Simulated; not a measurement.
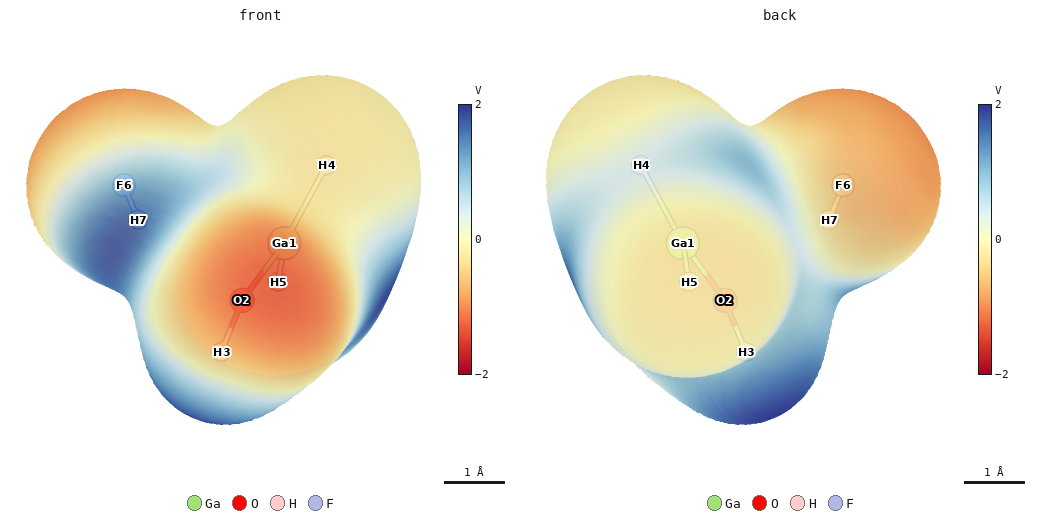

*GaH3O···HF. The molecular electrostatic potential painted on the density surface at 0.001 e/bohr³, seen from the front and from behind; the colour scale runs from red (negative) to blue (positive).*

Level of theory: RKS PBE0-D4/def2-SVP.

```xyz
7

Ga   -0.0597   -0.2448   -0.0010
O    -0.0295   -0.2878    1.7969
H    -0.8959   -0.4011    2.1995
H     1.3617   -0.2324   -0.6304
H    -1.4718   -0.3227   -0.6711
F     0.0974    2.4678    0.9909
H     0.2373    1.8939    1.7054
```

Question: Which sites attract a positive test charge, and which a negative one?

Answer: A positive charge is drawn to the negative regions and a negative charge to the positive ones. The most negative region (about −1.3 V) lies over O2, the most positive (about +1.9 V) over Ga1 and H3. O2 is a likely acceptor of a hydrogen bond.

The PBE0-D4/def2-SVP relaxation behind this (7 atoms in its input) needed 14 s (wall time) on 2 threads of Arm Neoverse V1, with a peak memory of 0.16 GiB. The host was shared, so the time is rough. The program was a development build.
